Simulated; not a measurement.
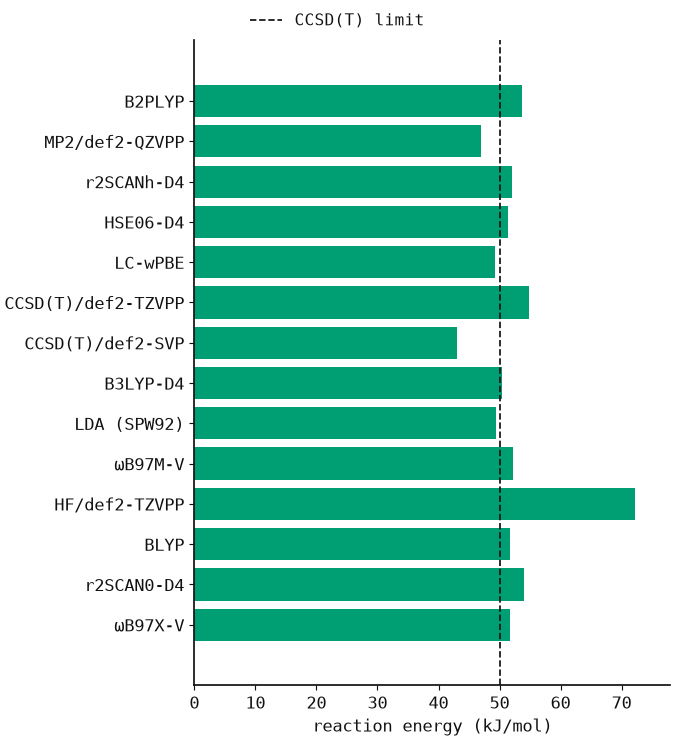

Electronic reaction energy of MgH₂S₂ ([SH][Mg][SH]) + Si₂H₄OF₂ (O[SiH](F)[SiH2]F) → MgH₂SO ([OH][Mg][SH]) + Si₂H₄SF₂ (F[SiH2][SiH](F)S) (SMILES in brackets) at several levels (functionals in def2-TZVPP unless a basis is named), isolated molecules at PBE0-D4 triple-zeta geometries, minima by their frequencies, no zero-point or thermal terms. The line is frozen-core CCSD(T) at the basis limit (MP2 extrapolated from triple and quadruple zeta, plus CCSD(T) less MP2 in a smaller set). B2PLYP holds a correlation term that converges slowly with the basis, so part of the distance to the limit is basis error. No dispersion term is added to B2PLYP, LC-wPBE and BLYP. The distance of MP2/def2-QZVPP, CCSD(T)/def2-TZVPP and CCSD(T)/def2-SVP to the limit includes basis error. The limit lies 4.9 kJ/mol from CCSD(T)/def2-TZVPP, so the line itself is uncertain by a part of that.

What do zero-point energy and temperature add?

Zero-point change −3.4 kJ/mol; at 298.15 K and 1 bar the CCSD(T) limit plus thermal terms gives an enthalpy of reaction of 48.3 and a free energy of 44.9 kJ/mol (harmonic PBE0-D4 modes, ideal gas).

Give the values.

```csv
level,kJ/mol,less CCSD(T) limit
B2PLYP,53.7,3.7
MP2/def2-QZVPP,46.9,−3.1
r2SCANh-D4,52.0,2.0
HSE06-D4,51.4,1.4
LC-wPBE,49.2,−0.8
CCSD(T)/def2-TZVPP,54.9,4.9
CCSD(T)/def2-SVP,43.1,−6.9
B3LYP-D4,50.5,0.5
LDA (SPW92),49.3,−0.6
ωB97M-V,52.3,2.3
HF/def2-TZVPP,72.2,22.2
BLYP,51.8,1.8
r2SCAN0-D4,54.0,4.0
ωB97X-V,51.6,1.6
CCSD(T) limit,50.0,0.0
```

Known limits of this run: outer-core shells are correlated without core-valence functions, which makes the correlated values less sure; one conformer of each flexible molecule.
